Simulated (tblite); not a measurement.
# Geometry relaxation of C5H13Al2N3

- system: C5H13Al2N3, SMILES C[N]1C=C(N(C)C)[N]([AlH2])[AlH]1
- method: GFN2-xTB geometry optimisation, gas phase (tblite 0.8.0)

It belongs to a series of runs on one base structure; here: H on C replaced by NMe2.

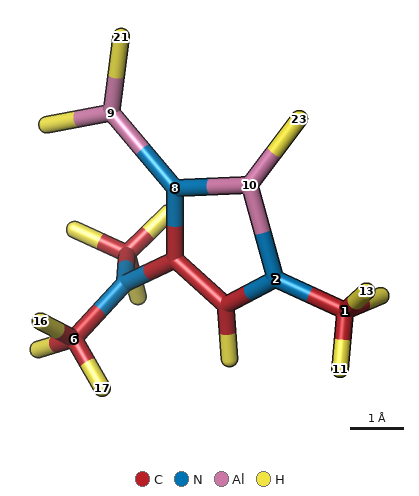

*The input geometry (stick view, seen at a tilt; atoms are numbered from 1 in the order of the input). Sticks mark near contacts.*

Bond lengths as drawn: Al–H 1.60 to 1.61 Å, Al–N 1.85 to 1.91 Å, C–C 1.37 Å, C–H 1.08 to 1.12 Å and C–N 1.43 to 1.47 Å.

Summary

| quantity | value |
| --- | --- |
| outcome | converged |
| total energy | −770.7603 eV |
| hardware | 1 CPU thread, shared host |
| wall time | 3.6 s |
| peak memory | 0.18 GiB |

Input file
```
{"job": {"kind": "relax", "xc": "GFN2-xTB", "basis": "xTB"}, "charge": 0, "multiplicity": 1}
C      3.622800    -0.229000     0.017300
N      2.262300     0.197500     0.362900
C      1.113300    -0.640300     0.238800
C     -0.111800    -0.042400     0.128200
N     -1.293900    -0.848500    -0.025900
C     -1.720800    -1.749800     1.033600
C     -2.041900    -0.793700    -1.291200
N     -0.173800     1.393000     0.151300
Al    -1.710700     2.529300     0.057500
Al     1.588000     1.932500     0.350000
H      3.803200    -1.250100     0.404900
H      3.723200    -0.228100    -1.084500
H      4.349900     0.471600     0.474000
H      1.211200    -1.713800     0.171700
H     -2.656100    -2.270400     0.762800
H     -1.902100    -1.165800     1.976000
H     -0.926200    -2.502900     1.232500
H     -3.092700    -0.499000    -1.086100
H     -2.038600    -1.796300    -1.758300
H     -1.583800    -0.068100    -1.988700
H     -1.533200     4.123500     0.122400
H     -3.180400     1.906900    -0.044300
H      2.287400     3.270700    -0.194800
```

The first line tells a small driver script what to run in tblite; the rest is the geometry in Å.

Run as:
```bash
OMP_NUM_THREADS=1 python <driver script> task.json out
```

Log
```
step      E/eV     max force
  0    -768.87411    1.321
  1    -769.03402    0.821
  2    -769.18329    0.913
  3    -769.24488    0.799
  4    -769.31122    0.389
  5    -769.33385    0.328
  6    -769.35807    0.366
  7    -769.37257    0.243
  8    -769.38481    0.234
  9    -769.39937    0.350
 10    -769.42118    0.492
 11    -769.44842    0.465
 12    -769.47696    0.374
 13    -769.50149    0.414
 14    -769.52456    0.473
 15    -769.55175    0.473
 16    -769.58362    0.614
 17    -769.61646    0.522
 18    -769.64210    0.290
 19    -769.65933    0.261
 20    -769.67309    0.255
 21    -769.68843    0.283
 22    -769.70741    0.479
 23    -769.73129    0.560
 24    -769.75760    0.425
 25    -769.78908    0.320
 26    -769.80710    0.310
 27    -769.83365    0.446
 28    -769.85298    0.421
 29    -769.87120    0.247
 30    -769.88576    0.262
 31    -769.90431    0.436
 32    -769.93061    0.534
 33    -769.96248    0.420
 34    -769.99054    0.407
 35    -770.01069    0.400
 36    -770.03438    0.380
 37    -770.05930    0.344
 38    -770.08860    0.399
 39    -770.10650    0.368
 40    -770.12103    0.251
 41    -770.13376    0.240
 42    -770.14554    0.285
 43    -770.15692    0.332
 44    -770.17208    0.357
 45    -770.19157    0.406
 46    -770.22184    0.415
 47    -770.26477    0.731
 48    -770.32250    0.948
 49    -770.38177    0.844
 50    -770.44387    0.532
 51    -770.46040    0.460
 52    -770.50057    0.573
 53    -770.52603    0.427
 54    -770.56787    0.350
 55    -770.59089    0.327
 56    -770.61009    0.344
 57    -770.62876    0.293
 58    -770.64697    0.212
 59    -770.65824    0.215
 60    -770.66510    0.175
 61    -770.67122    0.206
 62    -770.67817    0.161
 63    -770.68434    0.147
 64    -770.68967    0.178
 65    -770.69574    0.187
 66    -770.70277    0.160
 67    -770.70810    0.138
 68    -770.71073    0.117
 69    -770.71245    0.102
 70    -770.71464    0.109
 71    -770.71744    0.129
 72    -770.72030    0.127
 73    -770.72255    0.099
 74    -770.72431    0.089
 75    -770.72602    0.104
 76    -770.72781    0.108
 77    -770.72963    0.090
 78    -770.73160    0.102
 79    -770.73386    0.094
 80    -770.73617    0.103
 81    -770.73818    0.089
 82    -770.73977    0.092
 83    -770.74122    0.100
 84    -770.74261    0.099
 85    -770.74376    0.067
 86    -770.74460    0.064
 87    -770.74529    0.053
 88    -770.74590    0.052
 89    -770.74644    0.047
 90    -770.74689    0.050
 91    -770.74736    0.054
 92    -770.74794    0.060
 93    -770.74866    0.079
 94    -770.74933    0.072
 95    -770.74983    0.049
 96    -770.75019    0.036
 97    -770.75051    0.044
 98    -770.75079    0.038
 99    -770.75105    0.031
100    -770.75131    0.039
101    -770.75166    0.057
102    -770.75217    0.072
103    -770.75281    0.073
104    -770.75332    0.049
105    -770.75361    0.029
106    -770.75379    0.026
107    -770.75396    0.031
108    -770.75414    0.034
109    -770.75431    0.027
110    -770.75444    0.027
111    -770.75457    0.026
112    -770.75471    0.024
113    -770.75483    0.023
114    -770.75492    0.020
115    -770.75500    0.022
116    -770.75508    0.021
117    -770.75515    0.015
118    -770.75520    0.011
119    -770.75522    0.010
120    -770.75524    0.010
121    -770.75527    0.012
122    -770.75531    0.015
123    -770.75536    0.017
124    -770.75542    0.018
125    -770.75551    0.023
126    -770.75562    0.029
127    -770.75576    0.030
128    -770.75588    0.029
129    -770.75600    0.030
130    -770.75612    0.031
131    -770.75625    0.031
132    -770.75638    0.023
133    -770.75647    0.022
134    -770.75654    0.027
135    -770.75661    0.024
136    -770.75667    0.017
137    -770.75673    0.013
138    -770.75678    0.018
139    -770.75683    0.025
140    -770.75689    0.029
141    -770.75697    0.026
142    -770.75707    0.022
143    -770.75717    0.024
144    -770.75730    0.029
145    -770.75742    0.027
146    -770.75752    0.021
147    -770.75760    0.022
148    -770.75768    0.020
149    -770.75778    0.021
150    -770.75789    0.021
151    -770.75799    0.018
152    -770.75807    0.019
153    -770.75816    0.029
154    -770.75829    0.034
155    -770.75849    0.032
156    -770.75875    0.037
157    -770.75903    0.039
158    -770.75932    0.041
159    -770.75957    0.043
160    -770.75973    0.027
161    -770.75982    0.024
162    -770.75988    0.017
163    -770.75992    0.014
164    -770.75999    0.016
165    -770.76003    0.016
166    -770.76009    0.015
167    -770.76014    0.013
168    -770.76018    0.014
169    -770.76020    0.011
170    -770.76023    0.012
171    -770.76025    0.013
172    -770.76027    0.011
173    -770.76030    0.009
```

Trajectory as extended XYZ (Å, eV, eV/Å), 5 of the 174 frames kept, from step=0 to step=173
```
23
Properties=species:S:1:pos:R:3:forces:R:3 step=0 energy=-768.87411
C     3.6228   -0.2290    0.0173   -0.6660  -0.4250   0.2460
N     2.2623    0.1975    0.3629   -0.2690   1.0190  -0.0260
C     1.1133   -0.6403    0.2388   -0.2550   0.9010  -0.4110
C    -0.1118   -0.0424    0.1282    0.1980  -1.2570  -0.0080
N    -1.2939   -0.8485   -0.0259    0.4530   0.9340  -0.3630
C    -1.7208   -1.7498    1.0336    0.2440   0.3970   0.1510
C    -2.0419   -0.7937   -1.2912    0.1020  -0.0710   0.8110
N    -0.1738    1.3930    0.1513   -0.9770   0.8870  -0.0520
Al   -1.7107    2.5293    0.0575    0.6520  -1.0090   0.0890
Al    1.5880    1.9325    0.3500   -0.0380  -0.5880  -0.5700
H     3.8032   -1.2501    0.4049    0.0820   0.3460  -0.1770
H     3.7232   -0.2281   -1.0845    0.2500  -0.0660   0.4270
H     4.3499    0.4716    0.4740   -0.4220  -0.3570  -0.3480
H     1.2112   -1.7138    0.1717    0.1830   0.0690   0.0920
H    -2.6561   -2.2704    0.7628    0.5070   0.3250   0.0050
H    -1.9021   -1.1658    1.9760    0.1180  -0.4870  -0.6080
H    -0.9262   -2.5029    1.2325   -0.4940   0.2740   0.0020
H    -3.0927   -0.4990   -1.0861    0.3900  -0.0700  -0.2450
H    -2.0386   -1.7963   -1.7583   -0.0200   0.3220   0.0310
H    -1.5838   -0.0681   -1.9887   -0.1690  -0.3170   0.5020
H    -1.5332    4.1235    0.1224   -0.0490  -0.5750  -0.0160
H    -3.1804    1.9069   -0.0443    0.4870   0.3940   0.0190
H     2.2874    3.2707   -0.1948   -0.3080  -0.6460   0.4490
23
Properties=species:S:1:pos:R:3:forces:R:3 step=43 energy=-770.15692
C     3.4639   -0.4923    0.0734   -0.0170   0.0310  -0.0180
N     2.2663    0.3248    0.0181   -0.0360  -0.1160   0.0140
C     1.0611   -0.4125    0.0712   -0.0390  -0.0970   0.0190
C    -0.0893    0.2632    0.0066    0.0340   0.0330  -0.0160
N    -1.4249   -0.2697    0.0836    0.0530   0.0500   0.0370
C    -1.5667   -1.3701    1.0261   -0.0470   0.0350   0.0380
C    -1.8884   -0.6531   -1.2491    0.0370  -0.0080   0.0590
N    -0.1220    1.6843   -0.1785   -0.0130  -0.1080   0.0560
Al   -1.9719    1.8844    0.1025   -0.2970  -0.0590  -0.1350
Al    1.6610    2.0397   -0.0501    0.0580  -0.0610   0.0060
H     3.3808   -1.2240    0.8893    0.0930   0.0690  -0.1180
H     3.6183   -1.0287   -0.8736   -0.0270  -0.0140   0.1060
H     4.3425    0.1288    0.2523   -0.1220   0.0490   0.0000
H     1.1172   -1.4828    0.2061    0.0160  -0.0180  -0.0040
H    -2.6178   -1.6366    1.1203   -0.0810   0.0110  -0.0760
H    -1.2168   -1.0609    2.0100    0.1020   0.0310  -0.0400
H    -1.0083   -2.2562    0.7046   -0.0240   0.0300   0.0180
H    -2.9461   -0.9173   -1.2102    0.0220  -0.0190   0.0350
H    -1.3101   -1.4857   -1.6559    0.0520  -0.0150  -0.0090
H    -1.7855    0.2285   -1.8902    0.0280  -0.0970  -0.0690
H    -2.2119    3.2057    0.8370    0.1400  -0.0030   0.2600
H    -3.3604    1.3438   -0.4005    0.2240   0.2040  -0.1030
H     2.6043    3.2135    0.1171   -0.1560   0.0720  -0.0580
23
Properties=species:S:1:pos:R:3:forces:R:3 step=86 energy=-770.74460
C     3.4764   -0.4344    0.0625    0.0150  -0.0030  -0.0190
N     2.2393    0.3128    0.0229   -0.0080  -0.0100  -0.0450
C     1.0391   -0.4355    0.0145   -0.0090  -0.0080   0.0180
C    -0.0998    0.2634    0.0096    0.0030   0.0190  -0.0110
N    -1.4566   -0.2365    0.0276    0.0040   0.0230   0.0160
C    -1.6883   -1.2139    1.0819   -0.0110   0.0030  -0.0120
C    -1.8532   -0.7477   -1.2778    0.0100  -0.0010   0.0140
N    -0.0904    1.6948   -0.0035   -0.0170   0.0280   0.0340
Al   -1.9252    1.7750    0.2211    0.0330   0.0170  -0.0170
Al    1.6801    2.0359   -0.0679   -0.0190   0.0060   0.0040
H     3.5543   -1.0435    0.9702   -0.0350  -0.0070  -0.0050
H     3.5739   -1.0907   -0.8093   -0.0070  -0.0340   0.0050
H     4.3045    0.2724    0.0510    0.0310   0.0110   0.0080
H     1.0954   -1.5143    0.0244   -0.0010  -0.0110   0.0040
H    -2.7585   -1.4071    1.1582   -0.0110  -0.0110   0.0140
H    -1.3389   -0.8027    2.0294   -0.0080  -0.0030  -0.0630
H    -1.1713   -2.1565    0.8785    0.0240   0.0100   0.0380
H    -2.8972   -1.0614   -1.2388    0.0120  -0.0290  -0.0070
H    -1.2249   -1.5872   -1.5886   -0.0110  -0.0060  -0.0280
H    -1.7673    0.0641   -2.0033    0.0430  -0.0190   0.0020
H    -2.4424    1.9054    1.6764   -0.0180   0.0100   0.0270
H    -2.7773    2.1522   -1.0214   -0.0120   0.0010   0.0160
H     2.5236    3.2826   -0.2074   -0.0090   0.0120   0.0040
23
Properties=species:S:1:pos:R:3:forces:R:3 step=130 energy=-770.75612
C     3.4569   -0.4596    0.0232   -0.0060   0.0030  -0.0110
N     2.2379    0.3197   -0.0155   -0.0080  -0.0070   0.0160
C     1.0294   -0.4167   -0.0302    0.0090  -0.0050   0.0090
C    -0.1056    0.2866    0.0146    0.0140  -0.0100   0.0100
N    -1.4592   -0.2244    0.0085   -0.0010   0.0070   0.0110
C    -1.7043   -1.1631    1.0939    0.0000  -0.0040   0.0110
C    -1.7989   -0.7935   -1.2883   -0.0030   0.0040  -0.0070
N    -0.0946    1.7162    0.0718    0.0050  -0.0070   0.0130
Al   -1.9334    1.7806    0.2669    0.0230  -0.0100  -0.0100
Al    1.6785    2.0478   -0.0228   -0.0250  -0.0050  -0.0180
H     3.5062   -1.0781    0.9269   -0.0020   0.0060  -0.0070
H     3.5347   -1.1163   -0.8507    0.0070  -0.0030  -0.0020
H     4.3085    0.2196    0.0219   -0.0030  -0.0020   0.0010
H     1.0791   -1.4960   -0.0686   -0.0090   0.0110  -0.0060
H    -2.7546   -1.4563    1.0872    0.0030   0.0060   0.0060
H    -1.4872   -0.6619    2.0372    0.0040   0.0040  -0.0020
H    -1.0820   -2.0583    1.0085    0.0040   0.0020   0.0020
H    -2.8430   -1.1082   -1.2842   -0.0010  -0.0060  -0.0090
H    -1.1606   -1.6465   -1.5363   -0.0040  -0.0040  -0.0010
H    -1.6718   -0.0170   -2.0435    0.0010   0.0070  -0.0120
H    -2.4688    1.8742    1.7220   -0.0090   0.0030  -0.0040
H    -2.7751    2.1707   -0.9765   -0.0040   0.0030  -0.0030
H     2.5032    3.3073   -0.1558    0.0050   0.0060   0.0120
23
Properties=species:S:1:pos:R:3:forces:R:3 step=173 energy=-770.76030
C     3.4539   -0.4613   -0.0961   -0.0040   0.0050   0.0000
N     2.2362    0.3153   -0.0054   -0.0090   0.0000  -0.0020
C     1.0267   -0.4182   -0.0403    0.0000  -0.0030  -0.0020
C    -0.1063    0.2850    0.0379    0.0040   0.0000  -0.0050
N    -1.4612   -0.2230    0.0133    0.0060   0.0000   0.0000
C    -1.7310   -1.0977    1.1459   -0.0010   0.0000   0.0020
C    -1.7666   -0.8624   -1.2591   -0.0010  -0.0020  -0.0050
N    -0.0918    1.7108    0.1517    0.0050  -0.0010   0.0000
Al   -1.9388    1.7887    0.1936   -0.0040   0.0010   0.0030
Al    1.6831    2.0399    0.1369    0.0050   0.0050  -0.0020
H     3.5382   -1.1671    0.7379    0.0030  -0.0040   0.0030
H     3.4955   -1.0263   -1.0342    0.0020  -0.0030   0.0000
H     4.3060    0.2160   -0.0633    0.0040   0.0050   0.0030
H     1.0725   -1.4947   -0.1268   -0.0020   0.0030  -0.0020
H    -2.7765   -1.4063    1.1256   -0.0040   0.0000   0.0000
H    -1.5519   -0.5341    2.0621    0.0060   0.0000   0.0000
H    -1.0917   -1.9850    1.1362   -0.0010   0.0010   0.0030
H    -2.8096   -1.1805   -1.2658   -0.0030   0.0010   0.0010
H    -1.1225   -1.7262   -1.4460   -0.0020  -0.0050   0.0040
H    -1.6210   -0.1276   -2.0517    0.0010   0.0020  -0.0040
H    -2.6108    1.9242    1.5865    0.0020  -0.0020   0.0020
H    -2.6559    2.1590   -1.1326   -0.0050   0.0010  -0.0020
H     2.5186    3.2984    0.2037   -0.0020  -0.0040   0.0040
```

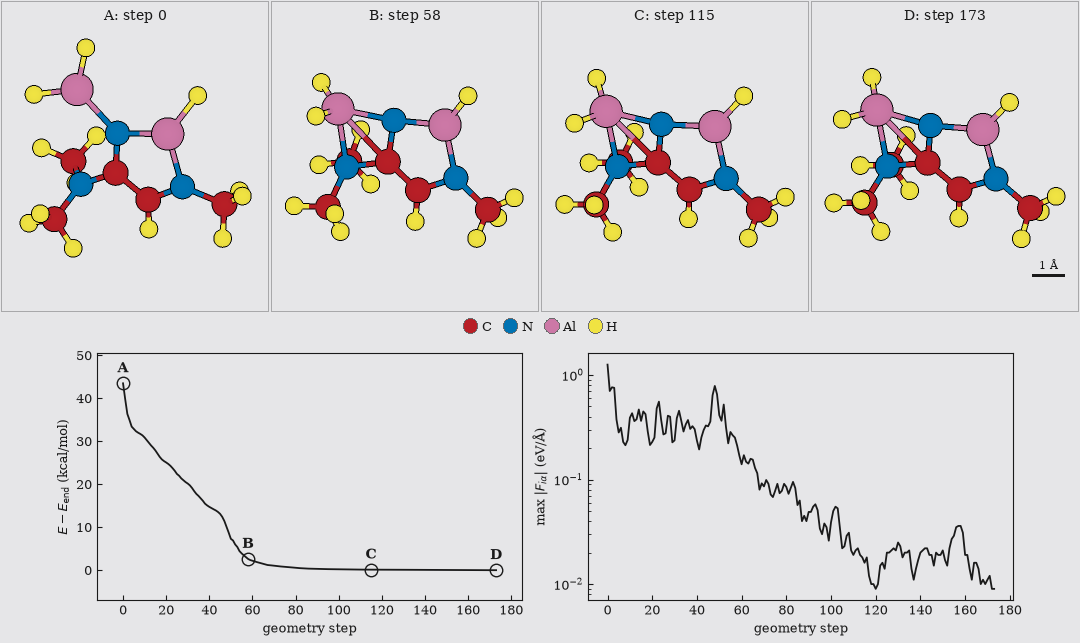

*Frames of the relaxation (ball-and-stick view, seen at a tilt) above the curves, on which the letters mark them (steps are counted from 0).*

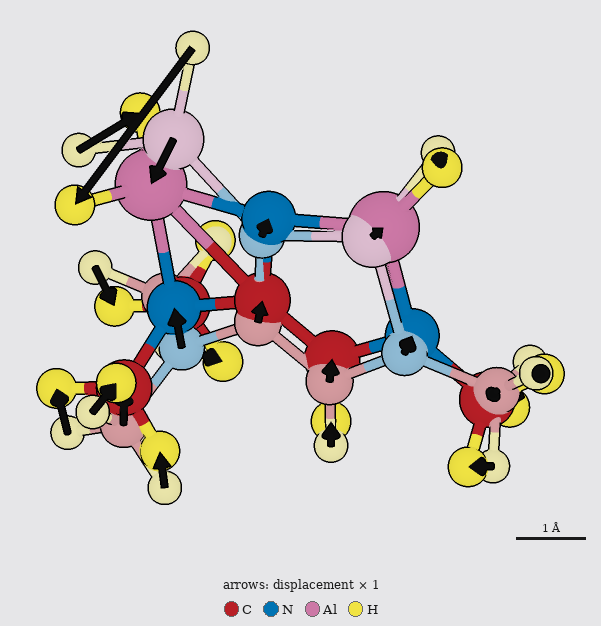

*Start (faint) and end (solid) with the displacements as black arrows, at true length (ball-and-stick view, seen at a tilt). The two geometries are laid on each other by the best rigid fit.*

H21 moves most after the best rigid fit: 2.88 Å. By element the largest moves are H 2.88 Å, Al 0.79 Å, N 0.65 Å, C 0.65 Å. Distances before and after: N5–Al9 3.404 → 2.075 Å, C4–Al9 3.029 → 2.376 Å, Al10–H23 1.605 → 1.512 Å, N8–Al9 1.914 → 1.849 Å. New bonds form: N5–Al9 (3.40 → 2.08 Å). Among the angles that change: Al9–N8–Al10 126.6° → 167.1°, C4–N8–Al9 128.8° → 91.9°, C1–N2–Al10 127.2° → 140.4°. After 173 geometry steps the energy has fallen by 43.5 kcal/mol. The largest force component goes from 1.3 to 0.009 eV/Å. (Atoms are counted from 1 in the order of the input.)

Hardware used: one thread of Arm Neoverse N1. The machine was shared with other jobs.
